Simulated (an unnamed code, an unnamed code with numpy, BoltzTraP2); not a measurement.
# RbAgH2 (invented, alpha-NaFeO2 type): Seebeck coefficient, 900 K against p-type doping, fitted and tested on a withheld row

System: RbAgH2 (invented, alpha-NaFeO2 type), 1 Rb, 1 Ag and 2 H in the cell, space group R-3m. Cell as run: a = 6.438, b = 6.438, c = 6.438 Å, angles 31.7, 31.7, 31.7°, 4 atoms. From the study “Band extrema and thermoelectric coefficients of RbAgH2 (invented, alpha-NaFeO2 type)”.

Method: DFT PBE, scalar-relativistic, plane waves, PAW (unnamed code). Settings shared by all rows: cutoff 420 eV. A second conduction valley lies only 0.005 eV higher, about kT at 300 K or less and within the error of the functional, so it shares the electrons and the place of the minimum is not settled. Semilocal functionals usually give gaps that are too small, and light masses that are too light along with them. Spin–orbit coupling is left out, which can shift and split bands of the heavier elements. The structure was built on a prototype and is not known to exist; its stability against other structures was not tested.

Boltzmann transport in rigid bands with a constant relaxation time, without phonon drag. Mean of the diagonal.

The table, with one value held back:

```csv
p-type doping (cm⁻³),"Seebeck coefficient, 900 K (μV/K)"
1.000e17,62.9
1.000e18,595.4
3.000e18,675.0
1.000e19,599.0
3.000e19,?
1.000e20,403.5
3.000e20,308.9
1.000e21,205.3
```

Q: What Seebeck coefficient, 900 K should the row at p-type doping = 3.000e19 cm⁻³ hold? Fit a suitable law to the other rows.

**Law.** For a non-degenerate semiconductor the Seebeck coefficient moves by (k/e) ln 10 = 198 μV/K for each decade of carriers, a straight line in log10 n. Only rows with |S| over 200 μV/K (a picked bound, near the onset of degeneracy) and past any maximum of |S| are used. In symbols, S = c0 + c1 log10 n, with Seebeck coefficient, 900 K in μV/K.

**Fit.** Least squares on 4 rows: the means are 20.1193 for log10 n and 379.175 for the value; the sums about the means are Sxx = 2.17065 and Sxy = -427.221. So c1 = Sxy/Sxx = -196.817 and c0 = 379.175 − c1 × 20.1193 = 4338.99.

```csv
p-type doping (cm⁻³),log10 n,computed,fit,computed − fit
1.000e19,19,599.0,599.47,-0.47
1.000e20,20,403.5,402.65,0.85
3.000e20,20.477,308.9,308.77,0.13
1.000e21,21,205.3,205.83,-0.53
```

The slope is -197 μV/K a decade, 99 % of the non-degenerate 198.

**Prediction.** At p-type doping = 3.000e19 cm⁻³, log10 n = 19.477, so the law predicts 505.59 μV/K. The computed value is 506.9 μV/K, 1.31 above the prediction (0.3 % of it). The row lies between fitted rows, so this is an interpolation. The miss is 2.4 times the rms residual of the fit, 0.56.

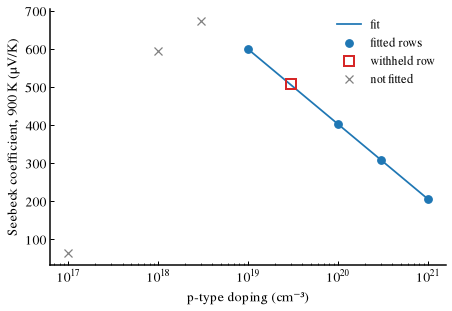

The rows, the fitted law and the withheld row.

Wall times in the study that this comes from, which may hold more runs than are used here (unnamed code, PBE, RbAgH2, 4 atoms, cutoff 420 eV), all on 2 threads of Arm Neoverse V2, shared host:

| run | k-mesh | dense mesh | runs | wall time |
| --- | --- | --- | --- | --- |
| SCF | 6×6×6 | – | 1 | 1.6 s |
| cell relaxation | 6×6×6 | – | 1 | 7.9 s |
| cell relaxation | 9×9×9 | – | 2 | 10 to 12 s each |
| SCF, dense-mesh levels and bands, from a saved state | 9×9×9 | 18×18×18 | 1 | 15 s |
| SCF and states at listed k-points, from a saved state | 9×9×9 | – | 3 | 4.2 to 7.5 s each |

[Launcher and loader lines and one remark on files are left out of these logs.]

[Logs are printed without paths, hosts, clocks, repeated set-up lines and the standing remarks that a program may print on its own settings, such as how far it seeks lower states.]

[Hosts, paths, dates, database ids (printed as entryN), source tags and the programs' standing remarks are cut or masked in the printed files.]
